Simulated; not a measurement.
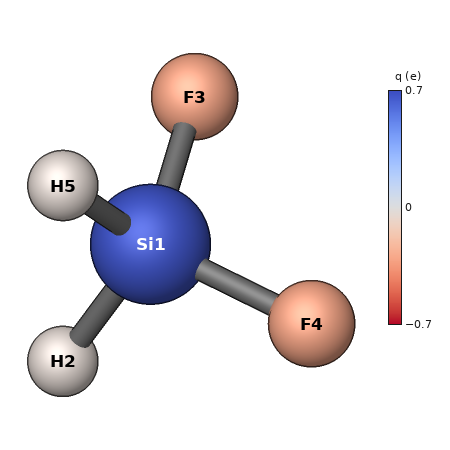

Atoms are coloured by their Mulliken charges. Computed geometry: PBE0-D4/def2-TZVP optimisation. Level of theory: RKS PBE0-D4/def2-TZVP.

Give the Mulliken charges atom by atom.

```
atom  value (e)
 Si1       0.66
  H2      −0.03
  F3      −0.30
  F4      −0.30
  H5      −0.03
```

Mulliken values depend strongly on the basis set and can even reverse the polarity of a bond.

The PBE0-D4/def2-TZVP vibrational analysis behind this (5 atoms in its input) needed 11 s of wall time on 4 threads of Intel Xeon Platinum 8488C. The host was shared, so the time is rough. The program was a development build.
